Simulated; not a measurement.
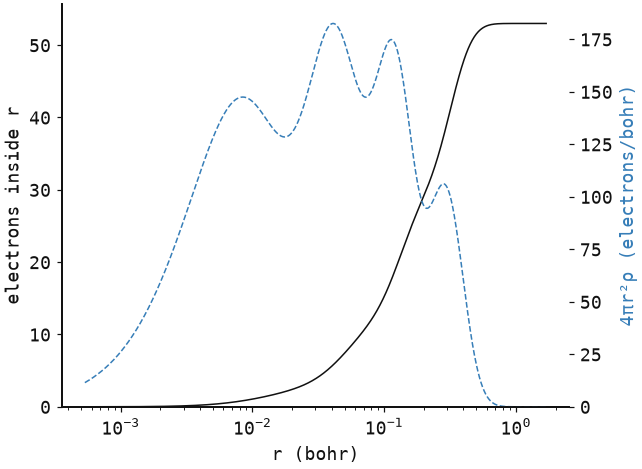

Pu⁴¹⁺ (Z = 94, 53 electrons); electrons: [Kr] 4d10 4f7 (4f5/2: 6, 4f7/2: 1). Theory: Dirac Kohn-Sham, PBE, spin-unpolarised, spherical densities, point nucleus (computed with the in-house radial solver).

The plot shows the number of electrons inside radius r (solid) and the radial density 4πr²ρ (dashed).

**Describe it and give its main numbers.**

The count levels off at 53 electrons. Half of them lie within 0.174 bohr, 90 % within 0.399 bohr and 99 % within 0.570 bohr. The radial density has minima at 0.0176, 0.0726 and 0.210 bohr, where the count stands at 2.1, 11.0 and 30.1; these part the shells that the density resolves.

Time and hardware: the run behind this took 0.14 s (wall time) on one thread of Arm Neoverse V2. The host was shared, so the time is rough.
